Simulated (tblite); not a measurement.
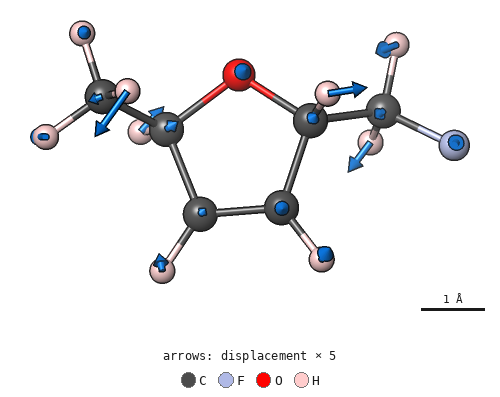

This is a relaxation of C6H9FO. The starting structure is drawn; blue arrows show the displacements, magnified 5 times. The two geometries are superimposed by the best rigid fit.

The picture is a ball-and-stick view, seen at a tilt.

All numbers below come from GFN2-xTB geometry optimisation, gas phase in tblite 0.8.0. 

Which element moves most?

Answer. Hydrogen: up to 0.18 Å, against 0.11 Å for oxygen.

Describe the change and its energy.

Answer. The atom that moves furthest after the best rigid fit is an H atom (0.18 Å). Largest moves by element: H 0.18 Å, O 0.11 Å, F 0.08 Å, C 0.06 Å. Near-neighbour distances that change, for instance: C–C 1.471 → 1.501 Å, C–C 1.505 → 1.530 Å, C–O 1.441 → 1.417 Å, C–H 1.102 → 1.086 Å. Bond angles that change, for instance: C–C–H 125.0° → 129.0°, C–C–H 124.1° → 121.5°, C–C–H 112.2° → 109.9°. After 59 geometry steps the energy has fallen by 0.083 eV. Cost: 0.18 s on 1 thread of AMD EPYC 9R45 96-Core Processor, with other jobs on the host.
